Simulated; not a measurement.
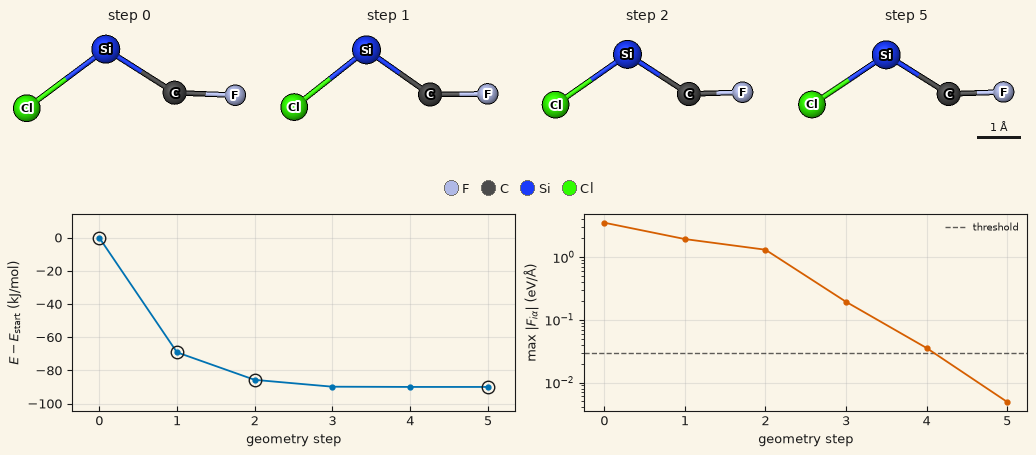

Frames of a relaxation of SiCClF, marked on the history of the run. The picture is a ball-and-stick view, seen face on.



Method: RKS PBE-D4/def2-SVP.

The input:
```yaml
crystal:
  periodic: [false, false, false]
  atoms:
    - {symbol: F, position_ang: [1.064812, -0.926496, 1.871058]}
    - {symbol: C, position_ang: [0.359374, -0.385233, 0.761616]}
    - {symbol: Si, position_ang: [0.362120, 0.546855, -0.910041]}
    - {symbol: Cl, position_ang: [-1.786306, 0.764873, -1.722634]}
basis:
  gaussian: {orbitals: def2-SVP}
hamiltonian: {xc: pbe, dispersion: d4}
relax: {f_tol: 0.03, max_steps: 250}
```

Run as
```bash
dft run in.yaml --threads 2 --pin off --events-out ev --progress --plain --max-ram 4352MiB
```

Q: Describe the path.

A: The energy falls by 89.9 kJ/mol in 5 geometry steps. The largest force component goes from 3.5 to 0.0049 eV/Å. The largest move after the best rigid fit is that of F1, 0.22 Å. Largest moves by element: F 0.22 Å, Cl 0.21 Å, Si 0.16 Å, C 0.08 Å. Near-neighbour distances that change, for instance: Si3–Cl4 2.307 → 2.088 Å, C2–Si3 1.914 → 1.732 Å, F1–C2 1.422 → 1.286 Å. Among the angles between lasting bonds that change: F1–C2–Si3 150.0° → 145.8°, C2–Si3–Cl4 110.6° → 113.9°. From step 0 to 1: Cl4 moves most (0.20 Å), energy −69.1 kJ/mol. From step 1 to 2: Si3 moves most (0.12 Å), energy −16.6 kJ/mol. From step 2 to 5: Cl4 moves most (0.06 Å), energy −4.27 kJ/mol.

| step | E − E(0), kJ/mol | largest force component, eV/Å |
| --- | --- | --- |
| 0 | 0.00 | 3.5431 |
| 1 | -69.08 | 1.9432 |
| 2 | -85.66 | 1.3145 |
| 3 | -89.78 | 0.1942 |
| 4 | -89.92 | 0.0356 |
| 5 | -89.93 | 0.0049 |

Run time: the run behind this (4 atoms in its input) took 2.7 s (wall time) on 2 threads of Intel Xeon 6975P-C. The host was shared with other jobs. The program was a development build.
